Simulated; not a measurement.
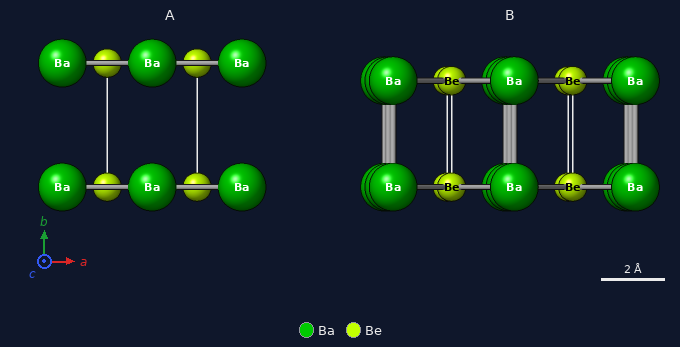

Two geometries of a crystal of BaBe (a generated structure, set up in P2/m), drawn at one scale. One is the start of a relaxation, the other its converged end. The picture is a ball-and-stick view of the cell of the calculation, seen along the c axis.

All numbers below come from DFT PBE+D3(BJ), scalar-relativistic, plane waves, PAW. Settings: plane-wave cutoff 420 eV; k-point mesh 14 × 10 × 10; occupations gaussian; smearing width 0.1 eV; no spin polarisation; cell and atoms relaxed; force threshold 0.005 eV/Å; at most 80 steps.

Which one is relaxed?

Answer. Structure B is the relaxed one. Over 10 accepted moves (12 points after the start) the energy falls by 0.883 eV per cell of the calculation. All forces vanish by symmetry, so only the cell relaxes. Pressure: 7.92 GPa at the start and 0.00 GPa at the end. The SCF was repeated twice at an unchanged geometry on a basis and grid sized afresh for the cell, which shifted the energy by 16.3 meV per cell of the calculation at most. No atom moves by more than 0.005 Å relative to the cell. The drawn cell changes as follows: a 2.873 → 3.867 Å (+34.6 %), b 3.955 → 3.395 Å (−14.2 %), c 4.793 → 4.923 Å (+2.7 %), β 93.7° → 90.0°; the volume changes by +18.9 %. Some distances before and after: Ba–Ba 2.873 → 3.867 Å, Ba–Ba 3.955 → 3.395 Å, Ba–Be 2.713 → 3.130 Å, Ba–Be 2.873 → 3.130 Å. Among the angles between lasting bonds that change: Be–Ba–Be 61.8° → 76.3°, Ba–Be–Ba 118.2° → 103.7°, Ba–Be–Ba 61.8° → 76.3°. The space group (tolerance 0.01 Å) goes from P2/m (No. 10) to Pmmm (No. 47).

Cost: the PBE+D3(BJ) cell relaxation behind this (2 atoms in its input) took 4.4 min on one thread (processor not recorded). The program was a development build.
